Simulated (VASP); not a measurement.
# Geometry relaxation of C$_{2}$H$_{5}$N (part 1 of 7)

System: C$_{2}$H$_{5}$N (disordered cell, 32 atoms in the cell).
Method: Kohn-Sham DFT of a periodic cell, PBE with D3(BJ), VASP PAW PBE potentials, recommended, no spin polarisation (VASP 6.6.1).

The run did not end well. It belongs to a series of runs on one base structure; here: start relaxed.

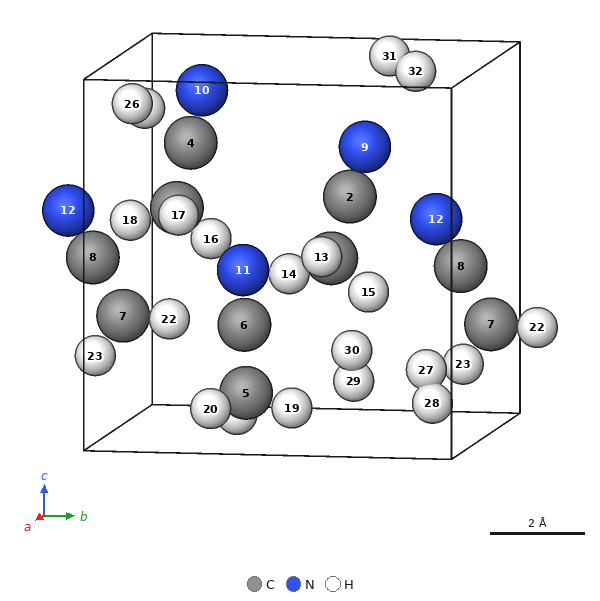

Fig. 1: The starting structure (spheres-only view of the cell of the calculation, seen slightly off an axis; atoms are numbered from 1 in the order of the input).

**What the run reported**

```tsv
quantity	value
outcome	not converged
electrons treated	72
free energy	−175.1978 eV
dispersion energy	−1.0579 eV
Fermi energy	−4.895 eV
gap on the k-point mesh	6.43 eV
pressure	−0.30 GPa
final volume	514.80 Å³
largest force (length of the vector) at the end	1.314 eV/Å
hardware	1 thread of Intel Xeon (Sapphire Rapids), 192 GiB of memory available, shared host
wall time	19 min
peak memory	0.52 GiB
```

**What went wrong**

The run did not converge. Its last values are not results.

**INCAR**
```
PREC = Accurate ; ENCUT = 520
EDIFF = 1E-6 ; ISMEAR = -1
SIGMA = 0.02 ; LREAL = Auto
LASPH = T ; NELM = 80
ALGO = Normal ; ISIF = 2
LWAVE = F ; LCHARG = F
GGA = PE ; IVDW = 12
IBRION = 2 ; NSW = 35
EDIFFG = -0.3
```

**KPOINTS**
```
Automatic mesh
0
Gamma
  1 1 1
```

**POSCAR**
```
H5C2N
1.0
    8.0145570000      0.0000000000      0.0000000000
    0.0000000000      8.0145570000      0.0000000000
    0.0000000000      0.0000000000      8.0145570000
C N H
8 4 20
Direct
    0.2728535000      0.5377693000      0.4404559000
    0.1852781000      0.5720947000      0.5965784000
    0.2342014000      0.1109394000      0.5615143000
    0.1672462000      0.1362141000      0.7291452000
    0.9637492000      0.4348799000      0.1616594000
    0.9274831000      0.4235966000      0.3399272000
    0.6481079000      0.0420845000      0.3209346000
    0.6916419000     -0.0323785000      0.4815023000
    0.1146370000      0.5997828000      0.7225120000
    0.1132379000      0.1566014000      0.8643618000
    0.8982297000      0.4144951000      0.4837237000
    0.7267578000     -0.0924427000      0.6110215000
    0.4074293000      0.5370451000      0.4614140000
    0.2353718000      0.4163500000      0.3914364000
    0.2432824000      0.6334469000      0.3481424000
    0.1700143000      0.1918679000      0.4727393000
    0.3672256000      0.1400968000      0.5593153000
    0.2169887000     -0.0186339000      0.5232404000
    0.9892430000      0.5641404000      0.1271311000
    1.0726179000      0.3589556000      0.1311055000
    0.8573489000      0.3902434000      0.0892924000
    0.6820071000      0.1739929000      0.3197400000
    0.7145876000     -0.0212726000      0.2203526000
    0.5141629000      0.0309461000      0.2989091000
    0.5069913000      0.0740879000      0.8629379000
    0.5944255000      0.0568320000      0.8856866000
    0.9319115000      0.9190773000      0.2313602000
    0.9522636000      0.9393793000      0.1439894000
    0.5565588000      0.6515578000      0.1473271000
    0.5873125000      0.6522567000      0.2340090000
    0.1863745000      0.6802556000      0.9779328000
    0.2219609000      0.7575307000      0.9429728000
```

Launched with:
```bash
cat potpaw_PBE.64/C/POTCAR potpaw_PBE.64/N/POTCAR potpaw_PBE.64/H/POTCAR > POTCAR
mpirun -np 1 vasp_gam > vasp.out
```

**OSZICAR**
```
N       E                     dE             d eps       ncg     rms          rms(c)
DAV:   1     0.575217604762E+03    0.57522E+03   -0.32550E+04   106   0.115E+03
DAV:   2    -0.102734853392E+03   -0.67795E+03   -0.65892E+03   159   0.252E+02
DAV:   3    -0.188672153986E+03   -0.85937E+02   -0.85529E+02   132   0.102E+02
DAV:   4    -0.191122201144E+03   -0.24500E+01   -0.24392E+01   132   0.208E+01
DAV:   5    -0.191192824308E+03   -0.70623E-01   -0.70536E-01   132   0.319E+00    0.235E+01
DAV:   6    -0.177031645313E+03    0.14161E+02   -0.27702E+01   127   0.178E+01    0.127E+01
DAV:   7    -0.174118879313E+03    0.29128E+01   -0.57136E+00   132   0.908E+00    0.621E+00
DAV:   8    -0.173558877585E+03    0.56000E+00   -0.14506E+00   148   0.477E+00    0.235E+00
DAV:   9    -0.173525246822E+03    0.33631E-01   -0.18900E-01   132   0.175E+00    0.687E-01
DAV:  10    -0.173526017535E+03   -0.77071E-03   -0.29890E-02   116   0.764E-01    0.256E-01
DAV:  11    -0.173525977978E+03    0.39557E-04   -0.86218E-03   116   0.435E-01    0.128E-01
DAV:  12    -0.173525802612E+03    0.17537E-03   -0.23773E-03   124   0.244E-01    0.670E-02
DAV:  13    -0.173525643053E+03    0.15956E-03   -0.10205E-03   124   0.139E-01    0.429E-02
DAV:  14    -0.173525567722E+03    0.75330E-04   -0.20571E-04   124   0.598E-02    0.188E-02
DAV:  15    -0.173525539322E+03    0.28400E-04   -0.58592E-05   116   0.318E-02    0.832E-03
DAV:  16    -0.173525537187E+03    0.21351E-05   -0.82703E-06   140   0.135E-02    0.397E-03
DAV:  17    -0.173525536631E+03    0.55623E-06   -0.17811E-06    92   0.706E-03
   1 F= -.17459927E+03 E0= -.17459927E+03  d E =-.174599E+03
       N       E                     dE             d eps       ncg     rms          rms(c)
DAV:   1    -0.169456351154E+03    0.40692E+01   -0.17945E+02   106   0.574E+01    0.677E+00
DAV:   2    -0.169358941253E+03    0.97410E-01   -0.57815E+00   140   0.112E+01    0.345E+00
DAV:   3    -0.169125008105E+03    0.23393E+00   -0.10655E+00   148   0.452E+00    0.149E+00
DAV:   4    -0.169114011866E+03    0.10996E-01   -0.20897E-01   132   0.204E+00    0.587E-01
DAV:   5    -0.169112888692E+03    0.11232E-02   -0.16694E-02   148   0.620E-01    0.216E-01
DAV:   6    -0.169112301500E+03    0.58719E-03   -0.44591E-03   148   0.310E-01    0.816E-02
DAV:   7    -0.169112319077E+03   -0.17577E-04   -0.12212E-03   148   0.149E-01    0.451E-02
DAV:   8    -0.169112298110E+03    0.20967E-04   -0.16458E-04   124   0.555E-02    0.207E-02
DAV:   9    -0.169112288176E+03    0.99338E-05   -0.31010E-05   132   0.276E-02    0.800E-03
DAV:  10    -0.169112285537E+03    0.26391E-05   -0.11523E-05   132   0.145E-02    0.393E-03
DAV:  11    -0.169112284172E+03    0.13656E-05   -0.16749E-06    84   0.746E-03    0.257E-03
DAV:  12    -0.169112283723E+03    0.44861E-06   -0.72658E-07   108   0.454E-03
   2 F= -.17019443E+03 E0= -.17019443E+03  d E =0.440484E+01
       N       E                     dE             d eps       ncg     rms          rms(c)
DAV:   1    -0.173952392483E+03   -0.48401E+01   -0.14176E+02   106   0.525E+01    0.580E+00
DAV:   2    -0.173779479086E+03    0.17291E+00   -0.50363E+00   148   0.956E+00    0.348E+00
DAV:   3    -0.173612506324E+03    0.16697E+00   -0.48686E-01   116   0.283E+00    0.229E+00
DAV:   4    -0.173579765823E+03    0.32741E-01   -0.21805E-01   148   0.195E+00    0.920E-01
DAV:   5    -0.173579018334E+03    0.74749E-03   -0.13144E-02   132   0.547E-01    0.392E-01
DAV:   6    -0.173578810837E+03    0.20750E-03   -0.23630E-03   132   0.231E-01    0.732E-02
DAV:   7    -0.173578787523E+03    0.23314E-04   -0.40421E-04   132   0.934E-02    0.381E-02
DAV:   8    -0.173578784139E+03    0.33839E-05   -0.29594E-04   124   0.621E-02    0.237E-02
DAV:   9    -0.173578766636E+03    0.17503E-04   -0.45722E-05   140   0.300E-02    0.124E-02
DAV:  10    -0.173578762324E+03    0.43117E-05   -0.43536E-05   140   0.247E-02    0.634E-03
DAV:  11    -0.173578761814E+03    0.51079E-06   -0.39917E-06   132   0.921E-03
   3 F= -.17465310E+03 E0= -.17465310E+03  d E =-.538312E-01
       N       E                     dE             d eps       ncg     rms          rms(c)
DAV:   1    -0.173578926154E+03   -0.16383E-03   -0.55429E-03   116   0.320E-01    0.329E-02
DAV:   2    -0.173578921216E+03    0.49384E-05   -0.16830E-04   148   0.557E-02    0.192E-02
DAV:   3    -0.173578914985E+03    0.62307E-05   -0.17640E-05   148   0.179E-02    0.106E-02
DAV:   4    -0.173578914413E+03    0.57252E-06   -0.87639E-06   140   0.123E-02
   4 F= -.17465322E+03 E0= -.17465322E+03  d E =-.539534E-01
       N       E                     dE             d eps       ncg     rms          rms(c)
DAV:   1    -0.173560565912E+03    0.18349E-01   -0.13866E+01   106   0.167E+01    0.116E+00
DAV:   2    -0.173568953182E+03   -0.83873E-02   -0.30304E-01   140   0.236E+00    0.712E-01
DAV:   3    -0.173563155522E+03    0.57977E-02   -0.14864E-02   140   0.572E-01    0.376E-01
DAV:   4    -0.173562256022E+03    0.89950E-03   -0.68842E-03   140   0.369E-01    0.956E-02
DAV:   5    -0.173562262015E+03   -0.59934E-05   -0.10699E-03   132   0.149E-01    0.423E-02
DAV:   6    -0.173562244422E+03    0.17593E-04   -0.13329E-04   148   0.504E-02    0.189E-02
DAV:   7    -0.173562246075E+03   -0.16528E-05   -0.23734E-05   116   0.201E-02    0.699E-03
DAV:   8    -0.173562246220E+03   -0.14524E-06   -0.28846E-06   116   0.819E-03
   5 F= -.17464054E+03 E0= -.17464054E+03  d E =0.126794E-01
       N       E                     dE             d eps       ncg     rms          rms(c)
DAV:   1    -0.173615544353E+03   -0.53298E-01   -0.39831E+00   106   0.897E+00    0.665E-01
DAV:   2    -0.173618352725E+03   -0.28084E-02   -0.90056E-02   140   0.129E+00    0.389E-01
DAV:   3    -0.173616749744E+03    0.16030E-02   -0.42318E-03   140   0.301E-01    0.231E-01
DAV:   4    -0.173616415137E+03    0.33461E-03   -0.17920E-03   148   0.190E-01    0.667E-02
DAV:   5    -0.173616415775E+03   -0.63748E-06   -0.28817E-04   124   0.798E-02    0.247E-02
DAV:   6    -0.173616412173E+03    0.36021E-05   -0.34280E-05   148   0.261E-02    0.107E-02
DAV:   7    -0.173616412745E+03   -0.57207E-06   -0.69273E-06   124   0.994E-03
   6 F= -.17469212E+03 E0= -.17469212E+03  d E =-.388935E-01
       N       E                     dE             d eps       ncg     rms          rms(c)
DAV:   1    -0.173660481366E+03   -0.44069E-01   -0.53904E+00   106   0.948E+00    0.521E-01
DAV:   2    -0.173666921912E+03   -0.64405E-02   -0.90237E-02   140   0.116E+00    0.352E-01
DAV:   3    -0.173665767639E+03    0.11543E-02   -0.33191E-03   140   0.257E-01    0.170E-01
DAV:   4    -0.173665718398E+03    0.49241E-04   -0.10174E-03   124   0.134E-01    0.552E-02
DAV:   5    -0.173665722837E+03   -0.44391E-05   -0.92335E-05   132   0.457E-02    0.260E-02
DAV:   6    -0.173665721598E+03    0.12396E-05   -0.23877E-05   140   0.230E-02    0.677E-03
DAV:   7    -0.173665721642E+03   -0.44672E-07   -0.50071E-06   124   0.100E-02
   7 F= -.17474075E+03 E0= -.17474075E+03  d E =-.486304E-01
       N       E                     dE             d eps       ncg     rms          rms(c)
DAV:   1    -0.173686203681E+03   -0.20482E-01   -0.19320E+01   106   0.180E+01    0.982E-01
DAV:   2    -0.173709711445E+03   -0.23508E-01   -0.32498E-01   132   0.222E+00    0.664E-01
DAV:   3    -0.173705614284E+03    0.40972E-02   -0.12062E-02   148   0.494E-01    0.316E-01
DAV:   4    -0.173705438911E+03    0.17537E-03   -0.37817E-03   124   0.255E-01    0.105E-01
DAV:   5    -0.173705447795E+03   -0.88846E-05   -0.29425E-04   132   0.817E-02    0.475E-02
DAV:   6    -0.173705445904E+03    0.18909E-05   -0.85538E-05   132   0.417E-02    0.113E-02
DAV:   7    -0.173705445805E+03    0.99694E-07   -0.12302E-05   132   0.163E-02    0.492E-03
DAV:   8    -0.173705445410E+03    0.39450E-06   -0.22961E-06   124   0.671E-03
   8 F= -.17477921E+03 E0= -.17477921E+03  d E =-.870978E-01
       N       E                     dE             d eps       ncg     rms          rms(c)
DAV:   1    -0.173713233669E+03   -0.77879E-02   -0.94264E-02   106   0.127E+00    0.742E-02
DAV:   2    -0.173713338485E+03   -0.10482E-03   -0.16201E-03   132   0.159E-01    0.484E-02
DAV:   3    -0.173713316180E+03    0.22304E-04   -0.67967E-05   148   0.372E-02    0.241E-02
DAV:   4    -0.173713314150E+03    0.20307E-05   -0.26638E-05   132   0.215E-02    0.724E-03
DAV:   5    -0.173713314214E+03   -0.64552E-07   -0.36499E-06   100   0.801E-03
   9 F= -.17478699E+03 E0= -.17478699E+03  d E =-.777646E-02
       N       E                     dE             d eps       ncg     rms          rms(c)
DAV:   1    -0.173733257949E+03   -0.19944E-01   -0.84939E-01   106   0.381E+00    0.222E-01
DAV:   2    -0.173734206013E+03   -0.94806E-03   -0.14620E-02   132   0.476E-01    0.145E-01
DAV:   3    -0.173734005605E+03    0.20041E-03   -0.59964E-04   148   0.110E-01    0.719E-02
DAV:   4    -0.173733988883E+03    0.16722E-04   -0.23951E-04   132   0.641E-02    0.205E-02
DAV:   5    -0.173733989456E+03   -0.57301E-06   -0.34352E-05   132   0.238E-02    0.101E-02
DAV:   6    -0.173733988166E+03    0.12895E-05   -0.65544E-06   124   0.119E-02    0.437E-03
DAV:   7    -0.173733988178E+03   -0.11967E-07   -0.18315E-06   100   0.541E-03
  10 F= -.17480739E+03 E0= -.17480739E+03  d E =-.281740E-01
       N       E                     dE             d eps       ncg     rms          rms(c)
DAV:   1    -0.173759090285E+03   -0.25102E-01   -0.34029E+00   106   0.763E+00    0.439E-01
DAV:   2    -0.173762833549E+03   -0.37433E-02   -0.58324E-02   132   0.948E-01    0.290E-01
DAV:   3    -0.173762017787E+03    0.81576E-03   -0.23473E-03   148   0.217E-01    0.144E-01
DAV:   4    -0.173761946093E+03    0.71694E-04   -0.96201E-04   132   0.129E-01    0.383E-02
DAV:   5    -0.173761946674E+03   -0.58104E-06   -0.14272E-04   132   0.481E-02    0.186E-02
DAV:   6    -0.173761942659E+03    0.40153E-05   -0.25133E-05   132   0.229E-02    0.823E-03
DAV:   7    -0.173761942780E+03   -0.12073E-06   -0.57491E-06   124   0.968E-03
  11 F= -.17483479E+03 E0= -.17483479E+03  d E =-.555782E-01
       N       E                     dE             d eps       ncg     rms          rms(c)
DAV:   1    -0.173753237361E+03    0.87053E-02   -0.13656E+01   106   0.153E+01    0.880E-01
DAV:   2    -0.173768433732E+03   -0.15196E-01   -0.23803E-01   140   0.190E+00    0.583E-01
DAV:   3    -0.173765074840E+03    0.33589E-02   -0.89958E-03   140   0.417E-01    0.298E-01
DAV:   4    -0.173764707348E+03    0.36749E-03   -0.40672E-03   132   0.262E-01    0.743E-02
DAV:   5    -0.173764700997E+03    0.63511E-05   -0.61344E-04   124   0.981E-02    0.356E-02
DAV:   6    -0.173764691081E+03    0.99153E-05   -0.98363E-05   132   0.434E-02    0.159E-02
DAV:   7    -0.173764691876E+03   -0.79518E-06   -0.16992E-05   124   0.173E-02    0.706E-03
DAV:   8    -0.173764691677E+03    0.19941E-06   -0.28173E-06   124   0.741E-03
  12 F= -.17483645E+03 E0= -.17483645E+03  d E =-.572346E-01
       N       E                     dE             d eps       ncg     rms          rms(c)
DAV:   1    -0.173769502908E+03   -0.48110E-02   -0.31247E+00   106   0.729E+00    0.440E-01
DAV:   2    -0.173773011852E+03   -0.35089E-02   -0.54570E-02   140   0.917E-01    0.282E-01
DAV:   3    -0.173772276040E+03    0.73581E-03   -0.21477E-03   132   0.204E-01    0.152E-01
DAV:   4    -0.173772177606E+03    0.98434E-04   -0.84119E-04   132   0.120E-01    0.446E-02
DAV:   5    -0.173772180770E+03   -0.31637E-05   -0.13073E-04   140   0.463E-02    0.184E-02
DAV:   6    -0.173772177795E+03    0.29745E-05   -0.18030E-05   124   0.196E-02    0.789E-03
DAV:   7    -0.173772178098E+03   -0.30235E-06   -0.54108E-06   132   0.899E-03
  13 F= -.17484446E+03 E0= -.17484446E+03  d E =-.652426E-01
       N       E                     dE             d eps       ncg     rms          rms(c)
DAV:   1    -0.173779879298E+03   -0.77015E-02   -0.23350E-01   106   0.198E+00    0.103E-01
DAV:   2    -0.173780137787E+03   -0.25849E-03   -0.37475E-03   132   0.234E-01    0.708E-02
DAV:   3    -0.173780087371E+03    0.50416E-04   -0.11040E-04   140   0.484E-02    0.334E-02
DAV:   4    -0.173780083831E+03    0.35399E-05   -0.42664E-05   124   0.271E-02    0.816E-03
DAV:   5    -0.173780084246E+03   -0.41525E-06   -0.49102E-06   124   0.964E-03
  14 F= -.17485225E+03 E0= -.17485225E+03  d E =-.779116E-02
       N       E                     dE             d eps       ncg     rms          rms(c)
DAV:   1    -0.173798329303E+03   -0.18245E-01   -0.21017E+00   106   0.594E+00    0.308E-01
DAV:   2    -0.173800672453E+03   -0.23432E-02   -0.33648E-02   132   0.702E-01    0.212E-01
DAV:   3    -0.173800223937E+03    0.44852E-03   -0.99364E-04   140   0.146E-01    0.990E-02
DAV:   4    -0.173800197601E+03    0.26335E-04   -0.37265E-04   124   0.800E-02    0.244E-02
DAV:   5    -0.173800201380E+03   -0.37792E-05   -0.42171E-05   132   0.283E-02    0.110E-02
DAV:   6    -0.173800201597E+03   -0.21679E-06   -0.32691E-06   140   0.810E-03
  15 F= -.17487202E+03 E0= -.17487202E+03  d E =-.275659E-01
       N       E                     dE             d eps       ncg     rms          rms(c)
DAV:   1    -0.173816905434E+03   -0.16704E-01   -0.84044E+00   106   0.119E+01    0.627E-01
DAV:   2    -0.173826367461E+03   -0.94620E-02   -0.13509E-01   124   0.141E+00    0.425E-01
DAV:   3    -0.173824611814E+03    0.17556E-02   -0.40299E-03   148   0.291E-01    0.205E-01
DAV:   4    -0.173824454549E+03    0.15726E-03   -0.14530E-03   124   0.160E-01    0.503E-02
DAV:   5    -0.173824474864E+03   -0.20315E-04   -0.17976E-04   132   0.579E-02    0.215E-02
DAV:   6    -0.173824474485E+03    0.37834E-06   -0.10965E-05   148   0.154E-02    0.811E-03
DAV:   7    -0.173824473928E+03    0.55685E-06   -0.20972E-06   124   0.684E-03
  16 F= -.17489562E+03 E0= -.17489562E+03  d E =-.511650E-01
       N       E                     dE             d eps       ncg     rms          rms(c)
DAV:   1    -0.173781489574E+03    0.42985E-01   -0.33514E+01   106   0.237E+01    0.137E+00
DAV:   2    -0.173822201187E+03   -0.40712E-01   -0.57104E-01   124   0.287E+00    0.870E-01
DAV:   3    -0.173815703887E+03    0.64973E-02   -0.15246E-02   148   0.556E-01    0.493E-01
DAV:   4    -0.173814409040E+03    0.12948E-02   -0.60399E-03   124   0.345E-01    0.128E-01
DAV:   5    -0.173814518089E+03   -0.10905E-03   -0.11320E-03   132   0.143E-01    0.519E-02
DAV:   6    -0.173814515824E+03    0.22646E-05   -0.85713E-05   148   0.410E-02    0.198E-02
DAV:   7    -0.173814514084E+03    0.17404E-05   -0.16792E-05   140   0.183E-02    0.630E-03
DAV:   8    -0.173814512901E+03    0.11827E-05   -0.28788E-06   132   0.966E-03    0.211E-03
DAV:   9    -0.173814512509E+03    0.39200E-06   -0.11026E-06    92   0.564E-03
  17 F= -.17488438E+03 E0= -.17488438E+03  d E =-.399215E-01
       N       E                     dE             d eps       ncg     rms          rms(c)
DAV:   1    -0.173816613630E+03   -0.21007E-02   -0.13658E+01   106   0.153E+01    0.843E-01
DAV:   2    -0.173832633797E+03   -0.16020E-01   -0.22712E-01   124   0.181E+00    0.555E-01
DAV:   3    -0.173829869263E+03    0.27645E-02   -0.61725E-03   148   0.355E-01    0.303E-01
DAV:   4    -0.173829437855E+03    0.43141E-03   -0.26721E-03   124   0.226E-01    0.715E-02
DAV:   5    -0.173829485171E+03   -0.47317E-04   -0.42280E-04   132   0.850E-02    0.313E-02
DAV:   6    -0.173829485992E+03   -0.82125E-06   -0.25545E-05   148   0.237E-02    0.915E-03
DAV:   7    -0.173829485738E+03    0.25416E-06   -0.41782E-06   140   0.961E-03
  18 F= -.17490016E+03 E0= -.17490016E+03  d E =-.557021E-01
       N       E                     dE             d eps       ncg     rms          rms(c)
DAV:   1    -0.173843522599E+03   -0.14037E-01   -0.97711E-01   106   0.402E+00    0.223E-01
DAV:   2    -0.173844543200E+03   -0.10206E-02   -0.16502E-02   135   0.493E-01    0.157E-01
DAV:   3    -0.173844270601E+03    0.27260E-03   -0.64314E-04   132   0.118E-01    0.819E-02
DAV:   4    -0.173844246349E+03    0.24252E-04   -0.29533E-04   140   0.737E-02    0.238E-02
DAV:   5    -0.173844247001E+03   -0.65162E-06   -0.38868E-05   132   0.270E-02    0.935E-03
DAV:   6    -0.173844247066E+03   -0.65064E-07   -0.51606E-06   140   0.994E-03
  19 F= -.17491465E+03 E0= -.17491465E+03  d E =-.144926E-01
       N       E                     dE             d eps       ncg     rms          rms(c)
```
